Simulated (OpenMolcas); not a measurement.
**A workflow on AlHCl2 (SMILES [Cl][AlH][Cl])**

Wanted: the energy (UHF/STO-3G), then the energy (CASSCF(2,2)/STO-3G), then the energy (CASPT2(2,2)/STO-3G), then a single-point energy (SC-NEVPT2(2,2)/STO-3G), then a single-point energy (MRCI(2,2)/STO-3G) of AlHCl2. 

Program for the calculation: OpenMolcas 26.06.

2 further runs of the same task are left out: 1 for a known fault of the program, 1 set aside as unsound or not needed.

## 1. The molecule

AlHCl2 has 4 atoms, charge 0, and is taken as a singlet. As SMILES, `[Cl][AlH][Cl]`. The Al2–H4 distance was set to 2.282 Å, away from the relaxed value. At this shape a bond of the SMILES string is far longer than usual.

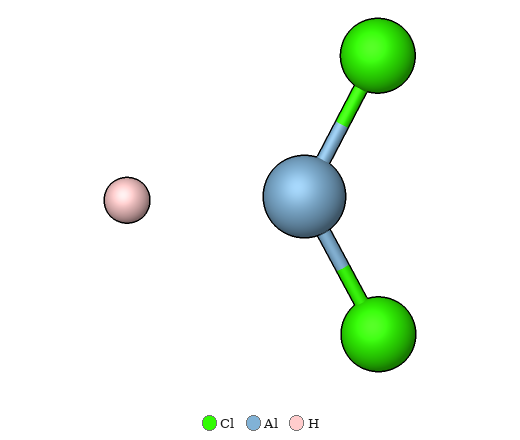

Viewed from a chosen angle; chlorine green, aluminium light blue, hydrogen pink.

## 2. The energy at UHF/STO-3G (run 1)

Input file step1.input:

```
>>> EXPORT MOLCAS_PRINT=2

&GATEWAY
  BASLIB
  $CurrDir
  COORD
  4
  angstrom
  Cl      -1.839526       0.261322       1.532778
  Al      -0.529706      -0.383478       0.132418
  Cl      -0.725056      -2.117448      -0.891262
  H        1.282300       0.928070      -0.320760
  BASIS
  STO-3G
  GROUP
  NoSym

&SEWARD

&SCF
  UHF
  SCRAMBLE
  0.25
  PRORBITALS
  1 1
```

The basis set STO-3G is read from a file made from the Basis Set Exchange's data (not shown).

On the command line:

```sh
$ export MOLCAS_MEM=1860
$ pymolcas step1.input > step1.log
```

What it wrote, cut to the lines that bear on the results:

```text
--- Start Module: gateway ---
[...]
--- Stop Module: gateway /rc=_RC_ALL_IS_WELL_ ---
--- Start Module: seward ---
[...]
      Basis functions           28
--- Stop Module: seward /rc=_RC_ALL_IS_WELL_ ---
--- Start Module: scf ---
[...]
       Convergence after  22 Iterations
[...]
::    Total SCF energy                              -1148.8067739136
[...]
      Total spin, S                                     0.4114557518
[...]
      Total electronic charge=   48.000000
      Total            charge=   -0.000000
[...]
      Dipole Moment (debye):
      Origin of the operator (angstrom)=   -1.0485   -0.7589    0.2623
                   X=  1.8747E+00               Y=  1.3565E+00               Z= -4.6930E-01           Total=  2.3611E+00
      Quadrupole Moment (debye*angstrom):
[...]
--- Stop Module: scf /rc=_RC_ALL_IS_WELL_ ---
[...]
```

It took 2 s on 1 thread of Arm Neoverse V1, shared host; peak memory 0.37 GiB.

## 3. A single-point energy at CASSCF(2,2)/STO-3G (run 2)

Input file step2.inp:

```
&gateway
  baslib=$CurrDir
  coord
  4
  angstrom
  Cl      -1.839526       0.261322       1.532778
  Al      -0.529706      -0.383478       0.132418
  Cl      -0.725056      -2.117448      -0.891262
  H        1.282300       0.928070      -0.320760
  basis=STO-3G
  group=NoSym

&seward

&rasscf
  fileorb=$CurrDir/step1.UnaOrb
  spin=1
  nactel=2 0 0
  inactive=23
  ras2=2
  orblisting=Nothing
  orbappear=Compact
```

The basis set STO-3G is read from a file made from the Basis Set Exchange's data (not shown).

On the command line:

```sh
$ export MOLCAS_MEM=1860
$ pymolcas step2.inp > step2.log
```

What it wrote, cut to the lines that bear on the results:

```text
--- Start Module: gateway ---
[...]
--- Stop Module: gateway /rc=_RC_ALL_IS_WELL_ ---
--- Start Module: seward ---
[...]
      Basis functions           28
--- Stop Module: seward /rc=_RC_ALL_IS_WELL_ ---
--- Start Module: rasscf ---
[...]
      Number of active orbitals                  2
[...]
      Spin quantum number                      0.0
[...]
      Active orbitals                            2
[...]
      Number of CSFs                             3
[...]
      Number of root(s) required                 1
[...]
      Convergence after  7 iterations
[...]
      printout of CI-coefficients larger than  0.05 for root  1
      energy=   -1148.842129
      conf/sym  11     Coeff  Weight
             1  20   0.94943 0.90142
             3  02  -0.31397 0.09858
      Natural orbitals and occupation numbers for root  1
      sym 1:   1.802842   0.197158
      ************************************************************************************************************************
      *                                                    Final results                                                     *
[...]
::    RASSCF root number  1 Total energy:  -1148.84212879
[...]
      Total electronic charge=   48.000000
      Total            charge=   -0.000000
[...]
      Dipole Moment (debye):
      Origin of the operator (angstrom)=   -1.0485   -0.7589    0.2623
                   X=  1.7923E+00               Y=  1.2967E+00               Z= -4.4871E-01           Total=  2.2572E+00
      Quadrupole Moment (debye*angstrom):
[...]
--- Stop Module: rasscf /rc=_RC_ALL_IS_WELL_ ---
[...]
```

Run time: 1.6 s. Hardware: 1 thread of Arm Neoverse V1, shared host; peak memory 0.37 GiB.

## 4. The energy at CASPT2(2,2)/STO-3G (run 3)

Input file step3.inp:

```
>>> EXPORT MOLCAS_PRINT=2

&GATEWAY
 BasLib = $CurrDir
 Coord
 4
 angstrom
 Cl      -1.839526       0.261322       1.532778
 Al      -0.529706      -0.383478       0.132418
 Cl      -0.725056      -2.117448      -0.891262
 H        1.282300       0.928070      -0.320760
 Basis = STO-3G
 Group = NoSym

&SEWARD

&RASSCF
 FileOrb = $CurrDir/step2.RasOrb
 Spin = 1
 Nactel = 2 0 0
 Inactive = 23
 Ras2 = 2
 OrbListing = Nothing
 OrbAppear = Compact

&CASPT2
 Imaginary = 0.1
 Frozen = 15
```

The basis set STO-3G is read from a file made from the Basis Set Exchange's data (not shown).

On the command line:

```sh
$ export MOLCAS_MEM=1860
$ pymolcas step3.inp > step3.log
```

What it wrote, cut to the lines that bear on the results:

```text
--- Start Module: gateway ---
[...]
--- Stop Module: gateway /rc=_RC_ALL_IS_WELL_ ---
[...]
      Basis functions           28
[...]
--- Start Module: rasscf ---
[...]
      Number of active orbitals                  2
[...]
      Spin quantum number                      0.0
[...]
      Active orbitals                            2
[...]
      Number of CSFs                             3
[...]
      Number of root(s) required                 1
[...]
      Convergence after  4 iterations
[...]
      printout of CI-coefficients larger than  0.05 for root  1
      energy=   -1148.842129
      conf/sym  11     Coeff  Weight
             1  20   0.94943 0.90142
             3  02  -0.31397 0.09858
      Natural orbitals and occupation numbers for root  1
      sym 1:   1.802840   0.197160
      ************************************************************************************************************************
      *                                                    Final results                                                     *
[...]
::    RASSCF root number  1 Total energy:  -1148.84212879
[...]
      Total electronic charge=   48.000000
      Total            charge=   -0.000000
[...]
      Dipole Moment (debye):
      Origin of the operator (angstrom)=   -1.0485   -0.7589    0.2623
                   X=  1.7923E+00               Y=  1.2967E+00               Z= -4.4872E-01           Total=  2.2573E+00
      Quadrupole Moment (debye*angstrom):
[...]
--- Stop Module: rasscf /rc=_RC_ALL_IS_WELL_ ---
--- Start Module: caspt2 ---
[...]
 ###    WARNING: User changed nr of frozen orbitals.                         ###
 ###############################################################################
[...]
      E2 (Variational):          -0.0217589451
      Total energy:           -1148.8638877304
[...]
      Reference weight:           0.98709
[...]
::    CASPT2 Root  1     Total energy:  -1148.86388773
[...]
--- Stop Module: caspt2 /rc=_RC_ALL_IS_WELL_ ---
[...]
```

Run time: 1.7 s. Hardware: 1 thread of Arm Neoverse V1, shared host; peak memory 0.37 GiB.

## 5. The energy at SC-NEVPT2(2,2)/STO-3G (run 4)

Input file step4.input:

```
&GATEWAY
BasLib=$CurrDir
Coord
4
angstrom
Cl      -1.839526       0.261322       1.532778
Al      -0.529706      -0.383478       0.132418
Cl      -0.725056      -2.117448      -0.891262
H        1.282300       0.928070      -0.320760
Basis=STO-3G
Group=NoSym
&SEWARD
&RASSCF
FileOrb=$CurrDir/step2.RasOrb
Spin=1
Nactel=2 0 0
Inactive=23
Ras2=2
OrbListing=Nothing
OrbAppear=Compact
&CASPT2
SC-NEVPT2
Frozen=15
```

The basis set STO-3G is read from a file made from the Basis Set Exchange's data (not shown).

On the command line:

```sh
$ export MOLCAS_MEM=1860
$ pymolcas step4.input > step4.log
```

What it wrote, cut to the lines that bear on the results:

```text
--- Start Module: gateway ---
[...]
--- Stop Module: gateway /rc=_RC_ALL_IS_WELL_ ---
[...]
      Basis functions           28
[...]
--- Start Module: rasscf ---
[...]
      Number of active orbitals                  2
[...]
      Spin quantum number                      0.0
[...]
      Active orbitals                            2
[...]
      Number of CSFs                             3
[...]
      Number of root(s) required                 1
[...]
      Convergence after  4 iterations
[...]
      printout of CI-coefficients larger than  0.05 for root  1
      energy=   -1148.842129
      conf/sym  11     Coeff  Weight
             1  20   0.94943 0.90142
             3  02  -0.31397 0.09858
      Natural orbitals and occupation numbers for root  1
      sym 1:   1.802840   0.197160
      ************************************************************************************************************************
      *                                                    Final results                                                     *
[...]
::    RASSCF root number  1 Total energy:  -1148.84212879
[...]
      Total electronic charge=   48.000000
      Total            charge=   -0.000000
[...]
      Dipole Moment (debye):
      Origin of the operator (angstrom)=   -1.0485   -0.7589    0.2623
                   X=  1.7923E+00               Y=  1.2967E+00               Z= -4.4872E-01           Total=  2.2573E+00
      Quadrupole Moment (debye*angstrom):
[...]
--- Stop Module: rasscf /rc=_RC_ALL_IS_WELL_ ---
--- Start Module: caspt2 ---
[...]
 ###    WARNING: User changed nr of frozen orbitals.                         ###
 ###############################################################################
[...]
      E2 (Variational):          -0.0211438123
[...]
      E2 (Variational):          -0.0211237730
      Total energy:           -1148.8632525584
[...]
      Reference weight:           0.98776
[...]
::    SC-NEVPT2 Root  1     Total energy:  -1148.86325256
[...]
--- Stop Module: caspt2 /rc=_RC_ALL_IS_WELL_ ---
[...]
```

It took 1.6 s on 1 thread of Arm Neoverse V1, shared host; peak memory 0.37 GiB.

## 6. A single-point energy at MRCI(2,2)/STO-3G (run 5)

Input file step5.input:

```
&GATEWAY
 BasLib=$CurrDir
 Coord
 4
 angstrom
 Cl      -1.839526       0.261322       1.532778
 Al      -0.529706      -0.383478       0.132418
 Cl      -0.725056      -2.117448      -0.891262
 H        1.282300       0.928070      -0.320760
 Basis=STO-3G
 Group=NoSym

&SEWARD

&RASSCF
 FileOrb=$CurrDir/step2.RasOrb
 Spin=1
 Nactel=2 0 0
 Inactive=23
 Ras2=2
 OrbListing=Nothing
 OrbAppear=Compact

&MOTRA
 LumOrb
 Frozen=15

&GUGA
 Electrons=18
 Spin=1
 Inactive=8
 Active=2
 CIAll=1

&MRCI
 SDCI
```

The basis set STO-3G is read from a file made from the Basis Set Exchange's data (not shown).

On the command line:

```sh
$ export MOLCAS_MEM=1860
$ pymolcas step5.input > step5.log
```

What it wrote, cut to the lines that bear on the results:

```text
--- Start Module: gateway ---
[...]
--- Stop Module: gateway /rc=_RC_ALL_IS_WELL_ ---
[...]
      Basis functions           28
[...]
      Number of active orbitals                  2
[...]
      Spin quantum number                      0.0
[...]
      Active orbitals                            2
[...]
      Number of CSFs                             3
[...]
      Number of root(s) required                 1
[...]
      Convergence after  4 iterations
[...]
      printout of CI-coefficients larger than  0.05 for root  1
      energy=   -1148.842129
      conf/sym  11     Coeff  Weight
             1  20   0.94943 0.90142
             3  02  -0.31397 0.09858
      Natural orbitals and occupation numbers for root  1
      sym 1:   1.802840   0.197160
      ************************************************************************************************************************
      *                                                    Final results                                                     *
[...]
::    RASSCF root number  1 Total energy:  -1148.84212879
[...]
      Dipole Moment (debye):
      Origin of the operator (angstrom)=   -1.0485   -0.7589    0.2623
                   X=  1.7923E+00               Y=  1.2967E+00               Z= -4.4872E-01           Total=  2.2573E+00
      Quadrupole Moment (debye*angstrom):
[...]
      *** WARNING: Default frozen orbitals is overwritten by user input.
      *** Default values:  12
[...]
--- Start Module: guga ---
[...]
--- Stop Module: guga /rc=_RC_ALL_IS_WELL_ ---
--- Start Module: mrci ---
[...]
       (But an ACPF correction will be computed)
       USE THE DEFAULT ACPF G-VALUE GFAC=  0.11111111111111110
[...]
                      CI ENERGY: -1148.86892647
[...]
                ACPF CORRECTION:    -0.00055247
[...]
      Total electronic charge=   48.000000
      Total            charge=    0.000000
[...]
     ACPF CORRECTION:     -0.00055247
[...]
  CI State   1     Total energy:  -1148.86892647     QDav:     -0.00062313     QACPF:     -0.00055247
[...]
--- Stop Module: mrci /rc=_RC_ALL_IS_WELL_ ---
[...]
```

Run time: 1.9 s. Hardware: 1 thread of Arm Neoverse V1, shared host; peak memory 0.37 GiB.

## 7. What came out

| quantity | value |
| --- | --- |
| run 1, UHF/STO-3G: total energy | -1148.80677 Eh |
| run 1, UHF/STO-3G: dipole moment | 2.36 D |
| run 1, UHF/STO-3G: HOMO energy | -7.13 eV |
| run 1, UHF/STO-3G: LUMO energy | 5.28 eV |
| run 1, UHF/STO-3G: HOMO–LUMO gap | 12.42 eV |
| run 1, UHF/STO-3G: ⟨S²⟩ | 0.581 |
| run 2, CASSCF(2,2)/STO-3G: total energy | -1148.84213 Eh |
| run 2, CASSCF(2,2)/STO-3G: dipole moment (CASSCF density) | 2.26 D |
| run 3, CASPT2(2,2)/STO-3G: total energy | -1148.86389 Eh |
| run 3, CASPT2(2,2)/STO-3G: dipole moment (CASSCF density) | 2.26 D |
| run 4, SC-NEVPT2(2,2)/STO-3G: total energy | -1148.86325 Eh |
| run 4, SC-NEVPT2(2,2)/STO-3G: dipole moment (CASSCF density) | 2.26 D |
| run 5, MRCI(2,2)/STO-3G: total energy | -1148.86893 Eh |
| run 5, MRCI(2,2)/STO-3G: dipole moment (CASSCF density) | 2.26 D |

**Reading.** ⟨S²⟩ (run 1, UHF/STO-3G) is 0.58 where a pure singlet has 0.00: the reference is spin-contaminated. Mulliken charges (run 2, CASSCF(2,2)/STO-3G) run from -0.47 on Cl1 to +1.04 on Al2.
